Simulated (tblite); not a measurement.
## Geometry relaxation of C$_{7}$H$_{10}$OSi

The run: geometry relaxation of C$_{7}$H$_{10}$OSi. Method and program: GFN2-xTB geometry optimisation, gas phase (tblite 0.8.0).

It belongs to a series of runs on one base structure; here: H on C replaced by 2-furyl.

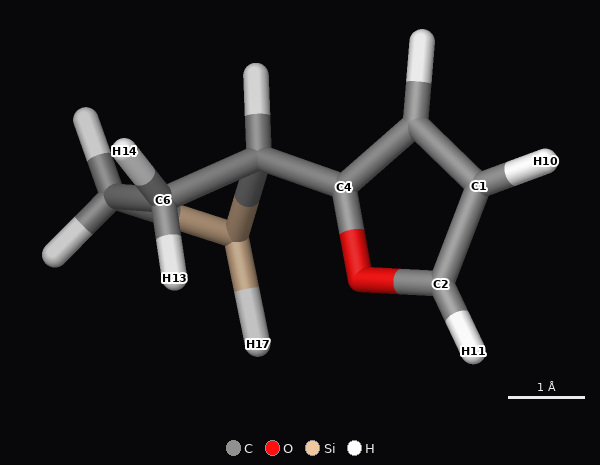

*The starting structure (stick view, seen at a tilt; atoms are numbered from 1 in the order of the input).*

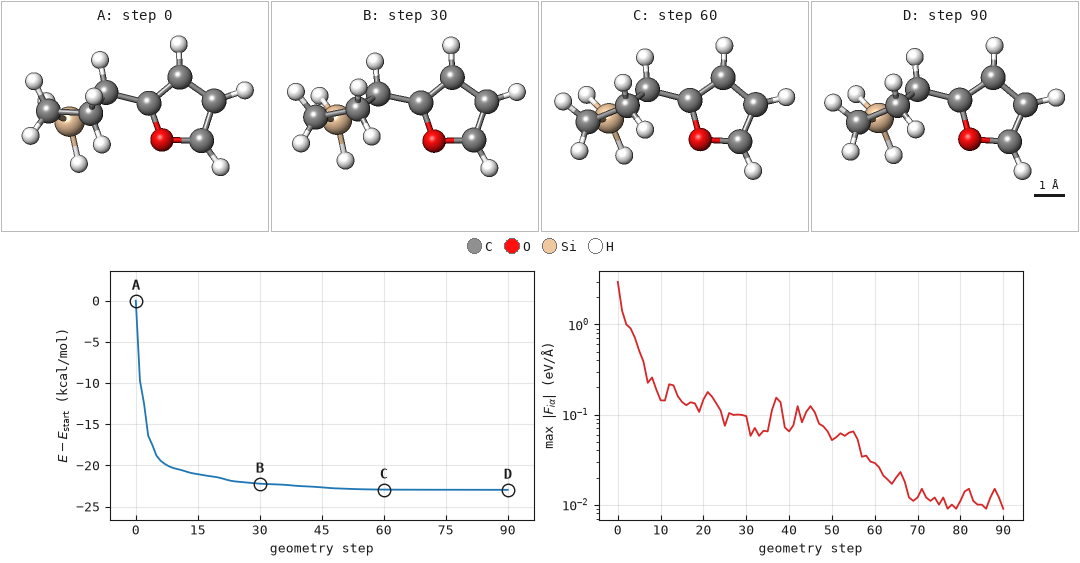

*Frames of the relaxation (ball-and-stick view, seen on its broad side) above the curves, on which the letters mark them (steps are counted from 0).*

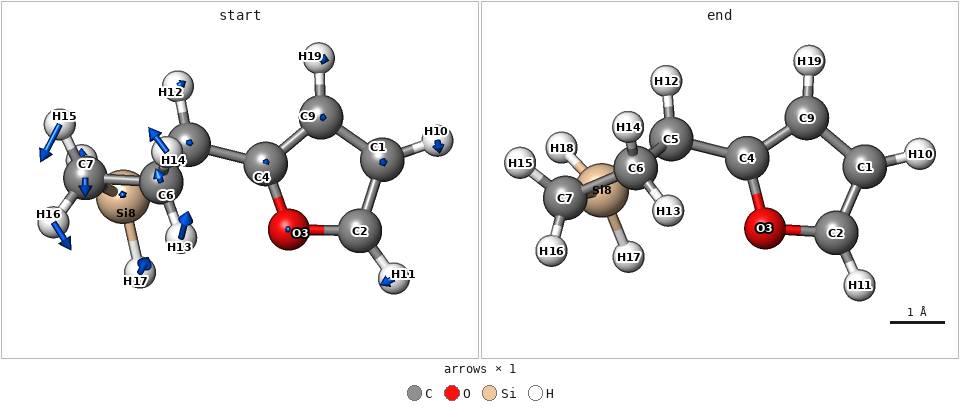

*Before (left) and after (right) the relaxation, at one scale (ball-and-stick view, seen on its broad side). The blue arrows give the displacements, at true length.*

Over 90 geometry steps the energy falls by 23.0 kcal/mol. Largest force component: 3 eV/Å at the start, 0.009 eV/Å at the end. The atom that moves furthest after the best rigid fit is H15 (0.81 Å). By element the largest moves are H 0.81 Å, C 0.38 Å, Si 0.13 Å, O 0.09 Å. Distances before and after: C5–Si8 1.842 → 1.931 Å, O3–C4 1.300 → 1.353 Å, C7–Si8 1.863 → 1.909 Å, C1–C2 1.397 → 1.358 Å. Among the angles that change: C5–C6–C7 89.9° → 100.3°, O3–C2–H11 126.6° → 117.1°, C4–C5–C6 107.0° → 115.3°. (Atoms are counted from 1 in the order of the input.)

The input that produced these results follows, with the program's output.

Input file
```
{"job": {"kind": "relax", "xc": "GFN2-xTB", "basis": "xTB"}, "charge": 0, "multiplicity": 1}
C     -3.060000     0.192800     0.357400
C     -2.613500    -0.458700    -0.795500
O     -1.281500    -0.504700    -0.726600
C     -0.864000     0.089000     0.351700
C      0.573800     0.200800     0.721100
C      1.295300     0.805300    -0.477400
C      2.598200     0.201600     0.006900
Si     1.622700    -1.300200     0.520900
C     -1.921500     0.537900     1.089600
H     -4.100600     0.400800     0.637700
H     -3.240200    -0.876500    -1.588300
H      0.758700     0.723500     1.677800
H      0.946600     0.354100    -1.423500
H      1.340500     1.906400    -0.500800
H      3.084200     0.765800     0.833900
H      3.261300     0.009500    -0.844400
H      1.281800    -2.216200    -0.576000
H      2.207800    -1.896500     1.705800
H     -1.899500     1.074400     2.052500
```

The first line tells a small driver script what to run in tblite; the rest is the geometry in Å.

Run as:
```bash
OMP_NUM_THREADS=1 python <driver script> task.json out
```

Output
```
step      E/eV     max force
  0    -702.34029    3.111
  1    -702.76122    1.437
  2    -702.88321    1.109
  3    -703.05137    0.912
  4    -703.09966    0.716
  5    -703.15567    0.522
  6    -703.18251    0.395
  7    -703.19914    0.271
  8    -703.21172    0.266
  9    -703.22052    0.201
 10    -703.22632    0.224
 11    -703.23158    0.190
 12    -703.23829    0.221
 13    -703.24491    0.218
 14    -703.24964    0.164
 15    -703.25336    0.140
 16    -703.25709    0.130
 17    -703.26079    0.142
 18    -703.26400    0.138
 19    -703.26703    0.120
 20    -703.27092    0.164
 21    -703.27644    0.211
 22    -703.28280    0.206
 23    -703.28811    0.136
 24    -703.29146    0.116
 25    -703.29357    0.097
 26    -703.29554    0.114
 27    -703.29755    0.115
 28    -703.29959    0.126
 29    -703.30161    0.106
 30    -703.30335    0.101
 31    -703.30463    0.075
 32    -703.30559    0.078
 33    -703.30639    0.069
 34    -703.30716    0.071
 35    -703.30806    0.079
 36    -703.30928    0.125
 37    -703.31101    0.171
 38    -703.31311    0.156
 39    -703.31500    0.091
 40    -703.31633    0.079
 41    -703.31734    0.080
 42    -703.31838    0.125
 43    -703.31959    0.103
 44    -703.32116    0.114
 45    -703.32272    0.131
 46    -703.32438    0.115
 47    -703.32622    0.109
 48    -703.32760    0.081
 49    -703.32858    0.069
 50    -703.32937    0.064
 51    -703.33015    0.069
 52    -703.33095    0.076
 53    -703.33170    0.067
 54    -703.33240    0.070
 55    -703.33290    0.071
 56    -703.33332    0.066
 57    -703.33365    0.039
 58    -703.33412    0.037
 59    -703.33432    0.034
 60    -703.33455    0.031
 61    -703.33464    0.028
 62    -703.33474    0.026
 63    -703.33484    0.025
 64    -703.33493    0.022
 65    -703.33500    0.022
 66    -703.33505    0.027
 67    -703.33510    0.021
 68    -703.33515    0.017
 69    -703.33519    0.013
 70    -703.33523    0.018
 71    -703.33527    0.021
 72    -703.33531    0.016
 73    -703.33534    0.012
 74    -703.33537    0.013
 75    -703.33540    0.011
 76    -703.33543    0.012
 77    -703.33545    0.011
 78    -703.33547    0.012
 79    -703.33549    0.011
 80    -703.33551    0.011
 81    -703.33554    0.015
 82    -703.33557    0.015
 83    -703.33559    0.011
 84    -703.33561    0.011
 85    -703.33563    0.011
 86    -703.33565    0.010
 87    -703.33568    0.013
 88    -703.33571    0.016
 89    -703.33575    0.012
 90    -703.33577    0.009
```

Trajectory as extended XYZ (Å, eV, eV/Å), 6 of the 91 frames kept, from step=0 to step=90
```
19
Properties=species:S:1:pos:R:3:forces:R:3 step=0 energy=-702.34029
C    -3.0600    0.1928    0.3574   -1.0920  -0.4490  -1.0000
C    -2.6135   -0.4587   -0.7955   -1.5890   0.8570   1.6530
O    -1.2815   -0.5047   -0.7266    0.4690  -1.1810  -2.2060
C    -0.8640    0.0890    0.3517    0.2800   0.9610   2.7560
C     0.5738    0.2008    0.7211   -2.9740   0.6340  -0.6560
C     1.2953    0.8053   -0.4774    0.8810   1.0840   0.9020
C     2.5982    0.2016    0.0069    2.0660  -0.1720  -1.6580
Si    1.6227   -1.3002    0.5209    1.0060  -1.9050   0.5800
C    -1.9215    0.5379    1.0896   -0.3380   0.6280   0.9890
H    -4.1006    0.4008    0.6377    0.7380  -0.1920  -0.2990
H    -3.2402   -0.8765   -1.5883    0.9470   0.1660   0.3330
H     0.7587    0.7235    1.6778   -0.4370  -0.0680  -0.6820
H     0.9466    0.3541   -1.4235    0.2190   0.5300   0.4940
H     1.3405    1.9064   -0.5008   -0.4080  -0.3330  -0.3310
H     3.0842    0.7658    0.8339   -0.2830  -0.3520  -0.8910
H     3.2613    0.0095   -0.8444    0.6240   0.4820   0.4210
H     1.2818   -2.2162   -0.5760   -0.0190   0.1550   0.2410
H     2.2078   -1.8965    1.7058   -0.1380  -0.3510   0.2300
H    -1.8995    1.0744    2.0525    0.0470  -0.4930  -0.8780
19
Properties=species:S:1:pos:R:3:forces:R:3 step=18 energy=-703.26400
C    -3.1549    0.1842    0.3623    0.0040  -0.0120  -0.0130
C    -2.6981   -0.4585   -0.7427    0.0720  -0.0180  -0.0140
O    -1.3509   -0.5334   -0.7245   -0.0020   0.0760   0.0290
C    -0.9240    0.0836    0.4048   -0.0660   0.0210  -0.0110
C     0.5243    0.1924    0.6642   -0.0630  -0.0220  -0.0060
C     1.3838    0.8662   -0.4318   -0.0950  -0.0210   0.0140
C     2.7113    0.1634   -0.1171   -0.0090   0.0000  -0.0380
Si    1.7262   -1.3261    0.5802   -0.0350   0.1330  -0.0040
C    -2.0053    0.5336    1.1134    0.0040  -0.0070  -0.0600
H    -4.1757    0.3973    0.6093    0.0220  -0.0270   0.0080
H    -3.2078   -0.8811   -1.5876    0.0640  -0.0120   0.0410
H     0.6592    0.7411    1.5997   -0.0590  -0.0600   0.0130
H     1.0303    0.5535   -1.4144   -0.0540   0.0980  -0.0030
H     1.4006    1.9579   -0.3958    0.0190  -0.0720   0.0400
H     3.2441    0.7144    0.6567    0.0590  -0.0690   0.0230
H     3.3789    0.0615   -0.9675    0.0220  -0.0890  -0.0260
H     1.3191   -2.2894   -0.4402    0.0140   0.0080  -0.0070
H     2.1362   -2.0083    1.8057    0.0030   0.0790   0.0230
H    -2.0069    1.0569    2.0482    0.1010  -0.0050  -0.0090
19
Properties=species:S:1:pos:R:3:forces:R:3 step=36 energy=-703.30928
C    -3.1549    0.1399    0.3424    0.0320   0.0240   0.0240
C    -2.6831   -0.4865   -0.7665   -0.0070   0.0340   0.0110
O    -1.3343   -0.5106   -0.7627   -0.0020  -0.0320   0.0030
C    -0.9234    0.1101    0.3674    0.0160   0.0050  -0.0190
C     0.5147    0.2157    0.6739   -0.0280   0.0050  -0.0130
C     1.4077    0.9314   -0.3677   -0.0450   0.0280   0.0120
C     2.6962    0.1051   -0.1930   -0.0370   0.1120  -0.0410
Si    1.6939   -1.3143    0.5974   -0.0610   0.0390   0.0090
C    -2.0106    0.5303    1.0793    0.0310  -0.0100   0.0460
H    -4.1772    0.3107    0.6142    0.0080  -0.0230  -0.0520
H    -3.1886   -0.9289   -1.6022    0.0610  -0.0170  -0.0100
H     0.5985    0.7191    1.6409    0.0140  -0.0180  -0.0320
H     0.9954    0.7984   -1.3684    0.0100  -0.0080   0.0450
H     1.5218    2.0010   -0.1842    0.0150  -0.0250  -0.0120
H     3.3721    0.5930    0.5079    0.0290  -0.0280  -0.0190
H     3.2429   -0.0593   -1.1180    0.0130  -0.0420   0.0160
H     1.3115   -2.3564   -0.3499   -0.0410  -0.0140   0.0290
H     2.0959   -1.8440    1.8993    0.0290  -0.0330  -0.0180
H    -1.9884    1.0544    2.0127   -0.0380   0.0040   0.0230
19
Properties=species:S:1:pos:R:3:forces:R:3 step=54 energy=-703.33240
C    -3.1242    0.0849    0.2906   -0.0030   0.0090  -0.0010
C    -2.5782   -0.5121   -0.7994   -0.0040   0.0220  -0.0030
O    -1.2331   -0.4721   -0.7378    0.0230  -0.0210   0.0140
C    -0.8997    0.1608    0.4111    0.0250  -0.0200   0.0350
C     0.5274    0.2890    0.7548    0.0130   0.0060  -0.0150
C     1.4137    0.9928   -0.3022    0.0280   0.0040  -0.0110
C     2.6333    0.0501   -0.2939    0.0250   0.0630  -0.0170
Si    1.6345   -1.2899    0.6254   -0.0220  -0.0120   0.0200
C    -2.0328    0.5222    1.0809   -0.0090  -0.0040   0.0390
H    -4.1652    0.2067    0.5088   -0.0150  -0.0130  -0.0030
H    -3.0178   -0.9841   -1.6551    0.0090   0.0080  -0.0240
H     0.6088    0.7880    1.7219   -0.0460  -0.0170  -0.0220
H     0.9205    0.9826   -1.2735    0.0040  -0.0180   0.0150
H     1.6474    2.0279   -0.0497    0.0000  -0.0240  -0.0090
H     3.4463    0.4596    0.3032    0.0120   0.0100   0.0210
H     3.0421   -0.1635   -1.2777   -0.0420  -0.0220  -0.0390
H     1.0634   -2.3614   -0.1845    0.0050   0.0150  -0.0180
H     2.1896   -1.8022    1.8775   -0.0070  -0.0040   0.0230
H    -2.0857    1.0301    2.0224    0.0050   0.0180  -0.0030
19
Properties=species:S:1:pos:R:3:forces:R:3 step=72 energy=-703.33531
C    -3.1148    0.0739    0.2770   -0.0020   0.0040  -0.0010
C    -2.5513   -0.5138   -0.8093    0.0000   0.0070  -0.0010
O    -1.2075   -0.4696   -0.7276    0.0080  -0.0030  -0.0090
C    -0.8926    0.1613    0.4272    0.0070  -0.0100   0.0020
C     0.5313    0.3006    0.7780   -0.0010   0.0030   0.0020
C     1.4149    1.0027   -0.2832    0.0010  -0.0010  -0.0010
C     2.6174    0.0392   -0.3193   -0.0070   0.0020   0.0000
Si    1.6316   -1.2805    0.6455   -0.0120  -0.0060   0.0080
C    -2.0361    0.5138    1.0843   -0.0010   0.0020   0.0070
H    -4.1601    0.1841    0.4819   -0.0050   0.0030  -0.0010
H    -2.9740   -0.9778   -1.6782    0.0000   0.0010   0.0010
H     0.5985    0.8034    1.7429   -0.0050  -0.0040   0.0040
H     0.9033    1.0199   -1.2440   -0.0040   0.0010  -0.0050
H     1.6740    2.0267   -0.0151    0.0050   0.0000  -0.0060
H     3.4716    0.4382    0.2249    0.0030   0.0010  -0.0020
H     2.9569   -0.2023   -1.3234    0.0050   0.0060  -0.0050
H     1.0408   -2.3455   -0.1591    0.0060  -0.0080  -0.0010
H     2.1881   -1.7912    1.8979    0.0070   0.0040   0.0050
H    -2.1019    1.0261    2.0225   -0.0050  -0.0020   0.0040
19
Properties=species:S:1:pos:R:3:forces:R:3 step=90 energy=-703.33577
C    -3.1149    0.0798    0.2711    0.0020   0.0010  -0.0020
C    -2.5479   -0.5020   -0.8165   -0.0010  -0.0010  -0.0030
O    -1.2044   -0.4662   -0.7267    0.0030   0.0030  -0.0080
C    -0.8929    0.1544    0.4345    0.0030  -0.0030   0.0000
C     0.5311    0.2958    0.7843    0.0020  -0.0030   0.0010
C     1.4083    0.9991   -0.2818    0.0010  -0.0010   0.0000
C     2.6110    0.0363   -0.3270   -0.0030   0.0060  -0.0010
Si    1.6373   -1.2815    0.6531    0.0050  -0.0040   0.0000
C    -2.0384    0.5065    1.0886    0.0010   0.0050   0.0010
H    -4.1611    0.1970    0.4684    0.0030  -0.0040   0.0040
H    -2.9666   -0.9578   -1.6915   -0.0090   0.0000  -0.0030
H     0.5996    0.7997    1.7486   -0.0080  -0.0030   0.0020
H     0.8905    1.0169   -1.2396   -0.0010   0.0030   0.0030
H     1.6693    2.0229   -0.0148    0.0010  -0.0020  -0.0040
H     3.4712    0.4368    0.2066    0.0000   0.0050  -0.0030
H     2.9397   -0.2056   -1.3347    0.0040  -0.0040   0.0010
H     1.0581   -2.3620   -0.1394   -0.0040   0.0010   0.0070
H     2.2076   -1.7705    1.9083    0.0020  -0.0030   0.0010
H    -2.1075    1.0097    2.0315   -0.0020   0.0030   0.0030
```

Results in brief

```json
{"quantity": "outcome", "value": "converged"}
{"quantity": "total energy", "value": "−703.3358 eV"}
{"quantity": "hardware", "value": "1 CPU thread, shared host"}
{"quantity": "wall time", "value": "1.2 s"}
{"quantity": "peak memory", "value": "0.18 GiB"}
```

Hardware: one thread of Arm Neoverse N1. The machine was shared with other jobs.
